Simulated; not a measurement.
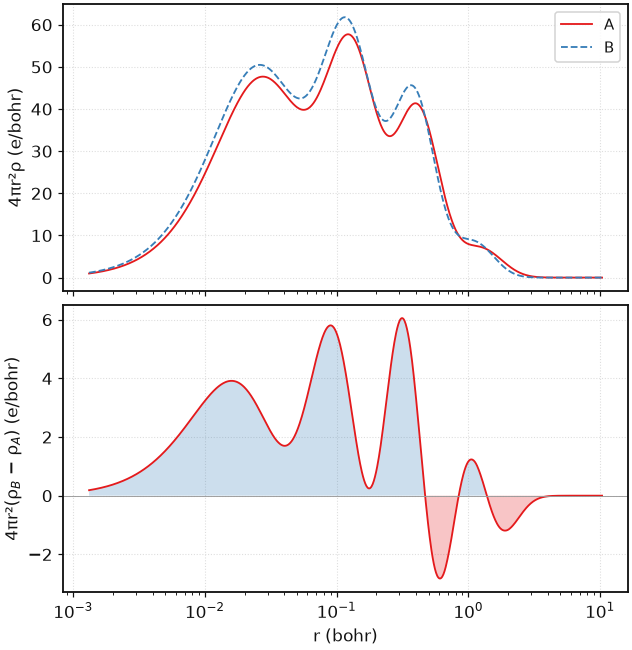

Two nuclei with the same 36 electrons, [Kr], were computed: Sr²⁺; Zr⁴⁺. Level of theory: scalar-relativistic Kohn-Sham, LB94 model potential, spin-unpolarised, spherical densities, finite nucleus. Computed with the in-house radial solver.

The plot shows both radial densities and the radial density of run B less that of run A; on the logarithmic r axis, areas aren't charges.

**Which run is A and which is B? Where does the charge move?**

A is Sr²⁺; B is Zr⁴⁺. B holds 2.0 electrons more than A where the difference is positive (most at r = 0.32 bohr) and 2.0 electrons fewer where it is negative (most at r = 0.61 bohr), with no net change. The larger nuclear charge draws every shell in.

Time and hardware: two timed runs behind this took 1.8 s of wall time each, on one thread (processor not recorded).
